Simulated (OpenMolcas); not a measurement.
**Excited-state calculation of GaCl (part 1 of 3)**

The run: excited-state calculation of GaCl, SMILES [Cl][Ga]. Method and program: CASPT2/ANO-S-VDZ (OpenMolcas 26.06).

Some settings of this run were made unusual or wrong on purpose. The geometry comes from this level: GFN2-xTB.

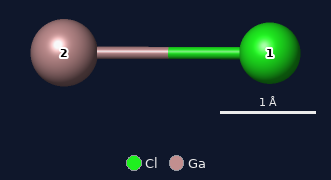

Fig. 1: The structure (ball-and-stick view, seen on its broad side; atoms are numbered from 1 in the order of the input). Sticks mark near contacts.

## The input
```
* ClGa CASPT2
&GATEWAY
Coord
2
bohr
Cl     0.00000000     0.00000000     0.00000000
Ga     0.00000000     0.00000000     4.09806007
Basis=ANO-S-VDZ
Group=NoSym
&SEWARD
&RASSCF
FileOrb=$CurrDir/step2.RasOrb
Spin=1
Nactel=2 0 0
Inactive=23
Ras2=2
CIRoot=2 2 1
OrbListing=Nothing
OrbAppear=Compact
&CASPT2
Multistate=all
Shift=-0.5
```

Command:
```bash
export MOLCAS_MEM=1860
pymolcas step19.inp > step19.log
```

## What the program printed
```
--- Start Module: gateway ---

                                              &GATEWAY

                       available to each process: 1.9 GB of memory, 1 thread

++    Symmetry information:
      ---------------------

                    Character Table for C1

                             E
                    a        1  x, y, xy, Rz, z, xz, Ry, yz, Rx, I
--

++    Basis set information:
      ----------------------

      Basis set label: CL.ANO-S...4S3P.

      Electronic valence basis set:
      ------------------
      Associated Effective Charge  17.000000 au
      Associated Actual Charge     17.000000 au
      Nuclear Model: Point charge

      Shell  nPrim  nBasis  Cartesian Spherical Contaminant
         s      13       4        X
         p      10       3        X

      Basis set label: GA.ANO-S...5S4P1D.

      Electronic valence basis set:
      ------------------
      Associated Effective Charge  31.000000 au
      Associated Actual Charge     31.000000 au
      Nuclear Model: Point charge

      Shell  nPrim  nBasis  Cartesian Spherical Contaminant
         s      17       5        X
         p      15       4        X
         d       9       1                 X
--

++    Molecular structure info:
      -------------------------

                    ************************************************
                    **** Cartesian Coordinates / bohr, angstrom ****
                    ************************************************

     Center  Label                x              y              z                     x              y              z
        1      CL1              0.000000       0.000000       0.000000              0.000000       0.000000       0.000000
        2      GA2              0.000000       0.000000       4.098060              0.000000       0.000000       2.168600
--

            Nuclear Potential Energy            128.59743171 au

--- Stop Module: gateway /rc=_RC_ALL_IS_WELL_ ---

--- Start Module: seward ---

                                              &SEWARD

                       available to each process: 1.9 GB of memory, 1 thread

               SEWARD will generate:
                  Multipole Moment integrals up to order  2
                  Kinetic Energy integrals
                  Nuclear Attraction integrals (point charge)
                  One-Electron Hamiltonian integrals
                  Velocity integrals
                  Orbital angular momentum around (  0.0000   0.0000   2.7187 )
                  Velocity quadrupole around (  0.0000   0.0000   2.7187 )
                  Two-Electron Repulsion integrals

                   Integrals are discarded if absolute value <: 1.00E-14
                   Integral cutoff threshold is set to       <: 1.00E-16

            Nuclear Potential Energy            128.59743171 au

      Basis set specifications :
      Symmetry species         a
      Basis functions           35

--- Stop Module: seward /rc=_RC_ALL_IS_WELL_ ---
--- Module seward spent 1 second ---

--- Start Module: rasscf ---

                                              &RASSCF

                       available to each process: 1.9 GB of memory, 1 thread

      Header of the ONEINT file:
      --------------------------

      OrdInt status: non-squared

      Cartesian coordinates in angstrom:
      -----------------------------------------------------
      No.  Label        X            Y            Z
      -----------------------------------------------------
       1   CL1        0.00000000   0.00000000   0.00000000
       2   GA2        0.00000000   0.00000000   2.16860000
      -----------------------------------------------------
      Nuclear repulsion energy =  128.59743171

++    Wave function specifications:
      -----------------------------

      Number of closed shell electrons          46
      Number of electrons in active shells       2
      Max number of holes in RAS1 space          0
      Max nr of electrons in RAS3 space          0
      Number of inactive orbitals               23
      Number of active orbitals                  2
      Number of secondary orbitals              10
      Spin quantum number                      0.0
      State symmetry                             1
--

++    Orbital specifications:
      -----------------------

      Symmetry species                           1
                                                 a
      Frozen orbitals                            0
      Inactive orbitals                         23
      Active orbitals                            2
      RAS1 orbitals                              0
      RAS2 orbitals                              2
      RAS3 orbitals                              0
      Secondary orbitals                        10
      Deleted orbitals                           0
      Number of basis functions                 35
--

++    CI expansion specifications:
      ----------------------------

      Number of CSFs                             3
      Number of spin combinations                3
      Number of determinants                     4
      Number of root(s) required                 2
      Root chosen for geometry opt.              2
      CI roots used                              1     2
      weights                                0.500 0.500
      highest root included in the CI            2
      max. size of the explicit Hamiltonian      3
--

++    Optimization specifications:
      ----------------------------

      RASSCF algorithm: Conventional
      Maximum number of macro iterations       200
      Maximum number of SX iterations          100
      Threshold for RASSCF energy            1.000E-08
      Threshold for max MO rotation          1.000E-01
      Threshold for max BLB element          1.000E-04
      Level shift parameter                  5.000E-01
      Make Quasi-Newton update
--

      The MO-coefficients are taken from the file:
      step2.RasOrb
      Title: RASSCF average (pseudo-natural) orbitals

      Total molecular charge    0.00

      ************************************************************************************************************************
      *                                            Wave function control section                                             *
      ************************************************************************************************************************

                                         RASSCF iterations: Energy and convergence statistics
                                         ----------------------------------------------------

          iter iter root      energy       change     param      element    value   shift minimum  type update hh:mm:ss
 Nr of preliminary CI iterations:   1
      Total energies have been shifted. Add                -2000.00 au
        1   1    3    0  -382.73753849    0.00E+00  -6.67E-06   24  30 1  7.86E-06   0.32   0.00    SX    NO    0:00:00
        2   1    3    0  -382.73753849   -3.22E-10  -3.31E-06   23  26 1 -4.94E-06   0.32   0.00    SX    NO    0:00:00
        3   1    2    0  -382.73753849   -1.02E-10  -2.59E-06   23  26 1 -3.32E-06   0.32   0.00    SX    NO    0:00:00
        4   1    2    0  -382.73753849   -3.05E-11  -2.15E-06   23  26 1 -2.19E-06   0.32   0.00    SX    NO    0:00:00
      Convergence after  4 iterations
        5   1    2    0  -382.73753849   -1.73E-11  -2.15E-06   23  26 1 -1.42E-06   0.32   0.00    SX    NO    0:00:00

      ************************************************************************************************************************
                                                      Wave function printout:
                       occupation of active orbitals, and spin coupling of open shells (u,d: Spin up or down)
      ************************************************************************************************************************

      Note: transformation to natural orbitals
      has been made, which may change the order of the CSFs.

      printout of CI-coefficients larger than  0.05 for root  1
      energy=   -2382.831011
      conf/sym  11     Coeff  Weight
             1  20   0.99614 0.99230
             3  02  -0.08772 0.00770

      printout of CI-coefficients larger than  0.05 for root  2
      energy=   -2382.644066
      conf/sym  11     Coeff  Weight
             2  ud   1.00000 1.00000

      Natural orbitals and occupation numbers for root  1
      sym 1:   1.984609   0.015391

      Natural orbitals and occupation numbers for root  2
      sym 1:   1.000000   1.000000

      ************************************************************************************************************************
      *                                                    Final results                                                     *
      ************************************************************************************************************************

++    Final optimization conditions:
      ------------------------------

      Average CI energy                           -2382.73753849
      RASSCF energy for state  2                  -2382.64406554
      Super-CI energy                                -0.00000000
      RASSCF energy change                           -0.00000000
      Max change in MO coefficients               2.243E-06
      Max non-diagonal density matrix element    -2.155E-06
      Maximum BLB matrix element                 -1.425E-06
      (orbital pair  23,  26 in symmetry   1)
      Norm of electronic gradient            5.582E-02
--

      Final state energy(ies):
      ------------------------

::    RASSCF root number  1 Total energy:  -2382.83101143
::    RASSCF root number  2 Total energy:  -2382.64406554
      Von Neumann Entropy (Root   1) =  0.06510

      Mulliken population analysis for root number:  1
      -----------------------------------------------

++    Molecular charges:
      ------------------

      Mulliken charges per centre
      ---------------------------

                CL1     GA2
      Total   17.5044 30.4956

      N-E     -0.5044  0.5044

      Total electronic charge=   48.000000

      Total            charge=   -0.000000
--

      Expectation values of various properties for root number:  1
      -----------------------------------------------------------

++    Molecular properties:
      ---------------------

      Charge (e):
                      =   -0.0000
      Dipole Moment (debye):
      Origin of the operator (angstrom)=    0.0000    0.0000    1.4387
                   X= -6.5314E-15               Y= -1.7845E-14               Z=  3.1857E+00           Total=  3.1857E+00
      Quadrupole Moment (debye*angstrom):
      Origin of the operator (angstrom)=    0.0000    0.0000    1.4387
                  XX= -2.7565E+01              XY= -3.5111E-04              XZ= -1.8523E-14              YY= -2.7681E+01
                  YZ=  6.0444E-15              ZZ= -3.7690E+01
      In traceless form (debye*angstrom)
                  XX=  5.1205E+00              XY= -5.2667E-04              XZ= -2.7785E-14              YY=  4.9463E+00
                  YZ=  9.0666E-15              ZZ= -1.0067E+01
--

      LoProp population analysis for root number:  1
      -----------------------------------------------

++    LoProp analysis:
      ----------------

++    Static properties:
      ------------------

      LoProp Charges per center

                   CL1      GA2
      Nuclear     17.0000  31.0000
      Electronic -17.4124 -30.5876

      Total       -0.4124   0.4124
--

      Natural Bond Order analysis for root number:  1

++    Natural Bond Order analysis
      ---------------------------
      Based on LoProp computed density
      -------------------------------------------------------------------------------------
      Atom A       Atom B       Bond Order
        CL1          GA2            0.725
      -------------------------------------------------------------------------------------
      NBO located      1.450 electrons involved in    1 bonds.
      NBO located      0.999 non-bonded electrons on atom CL1
      NBO located      1.000 non-bonded electrons on atom CL1
      NBO located      1.000 non-bonded electrons on atom CL1
      NBO located      0.992 non-bonded electrons on atom CL1
      NBO located      0.994 non-bonded electrons on atom CL1
      NBO located      1.000 non-bonded electrons on atom CL1
      NBO located      1.000 non-bonded electrons on atom CL1
      NBO located      0.995 non-bonded electrons on atom GA2
      NBO located      0.996 non-bonded electrons on atom GA2
      NBO located      0.998 non-bonded electrons on atom GA2
      NBO located      1.000 non-bonded electrons on atom GA2
      NBO located      0.999 non-bonded electrons on atom GA2
      NBO located      0.999 non-bonded electrons on atom GA2
      NBO located      1.000 non-bonded electrons on atom GA2
      NBO located      1.000 non-bonded electrons on atom GA2
      NBO located      1.000 non-bonded electrons on atom GA2
      NBO located      1.000 non-bonded electrons on atom GA2
      NBO located      1.000 non-bonded electrons on atom GA2
      NBO located      1.000 non-bonded electrons on atom GA2
      NBO located      1.000 non-bonded electrons on atom GA2
      NBO located      1.000 non-bonded electrons on atom GA2
      The remaining    1.622 electrons are to be considered as diffuse
--

--

      Von Neumann Entropy (Root   2) =  1.00000

      Mulliken population analysis for root number:  2
      -----------------------------------------------

++    Molecular charges:
      ------------------

      Mulliken charges per centre
      ---------------------------

                CL1     GA2
      Total   17.2197 30.7803

      N-E     -0.2197  0.2197

      Total electronic charge=   48.000000

      Total            charge=   -0.000000
--

      Expectation values of various properties for root number:  2
      -----------------------------------------------------------

++    Molecular properties:
      ---------------------

      Charge (e):
                      =   -0.0000
      Dipole Moment (debye):
      Origin of the operator (angstrom)=    0.0000    0.0000    1.4387
                   X= -4.8528E-15               Y= -1.4002E-14               Z=  1.6776E+00           Total=  1.6776E+00
      Quadrupole Moment (debye*angstrom):
      Origin of the operator (angstrom)=    0.0000    0.0000    1.4387
                  XX= -2.9454E+01              XY= -2.6765E-02              XZ= -1.8135E-14              YY= -3.8306E+01
                  YZ=  2.1082E-14              ZZ= -3.2744E+01
      In traceless form (debye*angstrom)
                  XX=  6.0712E+00              XY= -4.0147E-02              XZ= -2.7202E-14              YY= -7.2077E+00
                  YZ=  3.1623E-14              ZZ=  1.1365E+00
--

      LoProp population analysis for root number:  2
      -----------------------------------------------

++    LoProp analysis:
      ----------------

++    Static properties:
      ------------------

      LoProp Charges per center

                   CL1      GA2
      Nuclear     17.0000  31.0000
      Electronic -17.1523 -30.8477

      Total       -0.1523   0.1523
--

      Natural Bond Order analysis for root number:  2

++    Natural Bond Order analysis
      ---------------------------
      Based on LoProp computed density
      -------------------------------------------------------------------------------------
      Atom A       Atom B       Bond Order
      -------------------------------------------------------------------------------------
      NBO located      0.959 non-bonded electrons on atom CL1
      NBO located      1.002 non-bonded electrons on atom CL1
      NBO located      0.999 non-bonded electrons on atom CL1
      NBO located      0.994 non-bonded electrons on atom CL1
      NBO located      1.000 non-bonded electrons on atom CL1
      NBO located      1.000 non-bonded electrons on atom CL1
      NBO located      1.000 non-bonded electrons on atom CL1
      NBO located      1.000 non-bonded electrons on atom CL1
      NBO located      0.998 non-bonded electrons on atom GA2
      NBO located      0.999 non-bonded electrons on atom GA2
      NBO located      1.001 non-bonded electrons on atom GA2
      NBO located      1.000 non-bonded electrons on atom GA2
      NBO located      0.999 non-bonded electrons on atom GA2
      NBO located      0.999 non-bonded electrons on atom GA2
      NBO located      1.000 non-bonded electrons on atom GA2
      NBO located      1.000 non-bonded electrons on atom GA2
      NBO located      1.000 non-bonded electrons on atom GA2
      NBO located      1.000 non-bonded electrons on atom GA2
      NBO located      1.000 non-bonded electrons on atom GA2
      NBO located      1.000 non-bonded electrons on atom GA2
      NBO located      1.000 non-bonded electrons on atom GA2
      NBO located      1.000 non-bonded electrons on atom GA2
      The remaining    2.091 electrons are to be considered as diffuse
--

--

      Average orbitals are written to the RASORB file
      Natural orbitals for root   1 are written to the RASORB.1 file
      Natural orbitals for root   2 are written to the RASORB.2 file
      Spin density orbitals for root   1 are written to the SPDORB.1 file
      Spin density orbitals for root   2 are written to the SPDORB.2 file
```

Cost: the OpenMolcas run behind this (2 atoms in its input) took 2.7 s on one thread of Intel Xeon Platinum 8488C (Sapphire Rapids). The host was shared, so the time is rough.
